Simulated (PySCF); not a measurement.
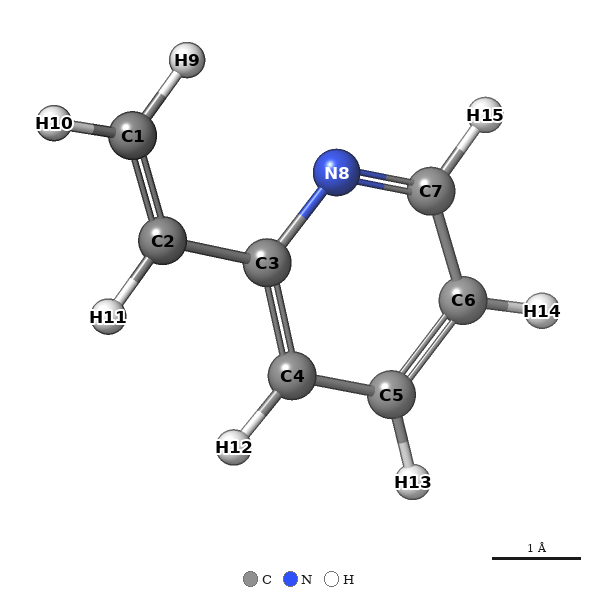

Orthographic view with a scale bar. Computed geometry: PBE0-D3(BJ)/def2-SVP optimisation. No frequency run is at hand to confirm it as a minimum.

Write Cartesian coordinates in Å in the frame of the picture: x to the right, y up, z towards the viewer, origin at the mean of the atomic positions.

```xyz
15
C7H7N
C   -1.92   1.45   1.51
C   -1.58   0.24   1.05
C   -0.38  -0.01   0.24
C   -0.09  -1.31  -0.21
C    1.05  -1.53  -0.98
C    1.87  -0.44  -1.27
C    1.51   0.81  -0.78
N    0.42   1.03  -0.05
H   -1.30   2.32   1.29
H   -2.83   1.59   2.10
H   -2.20  -0.63   1.26
H   -0.76  -2.13   0.04
H    1.29  -2.53  -1.33
H    2.78  -0.56  -1.87
H    2.13   1.69  -0.99
```

The PBE0-D3(BJ)/def2-SVP geometry optimisation behind this (15 atoms in its input) needed 21 s of wall time on one thread (processor not recorded).
